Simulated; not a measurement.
# Electronic density of states of glassy 63B₂O₃-37K₂O (mol %)

Glassy 63B₂O₃-37K₂O (mol %). The cell has 128 atoms. It was melted and quenched with a classical force field, then relaxed with the functional used here. Computed with PBE (a plane-wave cutoff of 420 eV and the Γ point alone). The curves show what each element contributes.

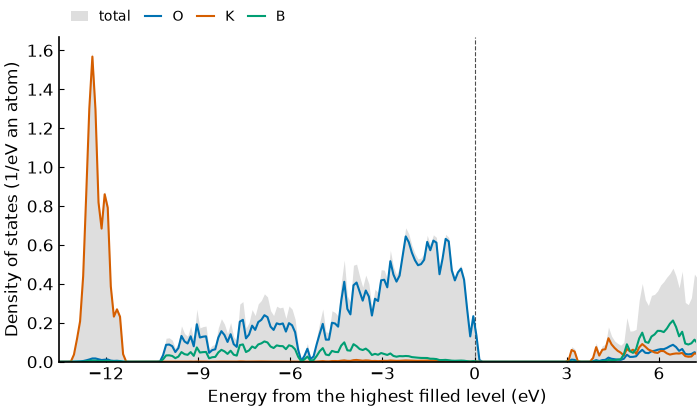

Filled and empty levels are 3.2 eV apart. Only the Γ point was run; other k-points may narrow this a little. The uppermost 1.5 eV of filled states are almost all O p. Above the gap the curves fall short of the total, since atomic orbitals describe the empty states only in part. From −13.0 to −11.4 eV lie the K p states, 6 electrons an atom. The lone peak at 3.2 eV is a single level: the Γ point catches only the bottom of that band, and more k-points would fill the empty stretch above it. PBE as a rule gives too small a gap. Another cell of the same composition would give somewhat different levels, above all at the edges of the gap, where single levels can stand apart from the rest.

The run (SCF and DOS, PBE, K11B19O34, 128 atoms, k-mesh 1×1×1, cutoff 420 eV) took 82 s on 4 threads of Arm Neoverse N1, shared host.
